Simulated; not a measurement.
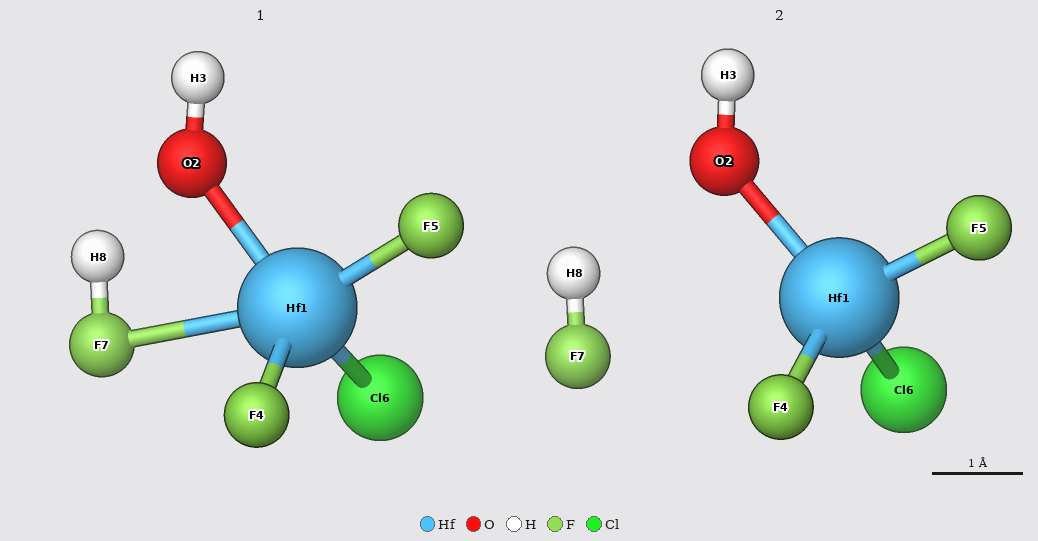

Two geometries of HfH2OClF3, drawn at one scale. One is the start of a relaxation, the other its converged end. The picture is a ball-and-stick view, seen at a tilt.

Computed with an electronic-structure code, RKS B3LYP/def2-SVP. Set-up: no spin polarisation; force threshold 0.03 eV/Å; at most 50 steps.

Q: Which geometry has the lower energy?

A: Structure 1 is the relaxed one. The run was meant to prepare an end point of a later path (reaction) calculation, from a guessed geometry; whether the relaxed structure still is that end point isn't judged here. Over 7 accepted moves (8 points after the start) the energy falls by 9.67 kcal/mol. Largest force component: 1.5 eV/Å at the start, 0.027 eV/Å at the end. The line search rejected the trial step at point 7 of the run, counted from 0. The atom that moves furthest after the best rigid fit is H8 (0.54 Å). Largest moves by element: H 0.54 Å, F 0.53 Å, Hf 0.30 Å, O 0.16 Å, Cl 0.11 Å. Some distances before and after: Hf1–F7 3.169 → 2.349 Å, Hf1–H8 3.144 → 2.412 Å, F7–H8 0.928 → 0.986 Å, Hf1–Cl6 2.367 → 2.373 Å. New bonds form, among them: Hf1–F7 (3.17 → 2.35 Å). Among the angles between lasting bonds that change: O2–Hf1–F5 106.2° → 97.2°, O2–Hf1–F4 112.4° → 117.7°, O2–Hf1–Cl6 112.4° → 117.1°.

Limits of the set-up: the start holds two separate molecules, 2.2 Å apart at their closest, whose relative position is a soft coordinate and is computed without a dispersion correction.

Time and hardware: the B3LYP/def2-SVP relaxation behind this (8 atoms in its input) needed 19 s on 4 threads of AMD EPYC 7B13 (Zen 3), with a peak memory of 0.3 GiB. The command was `dft run input.yaml --threads 4 --pin off --max-ram 5120MiB --backend cpu --events-out ev --progress --plain --runs-dir out`. The host was shared with other jobs. The program was a development build.
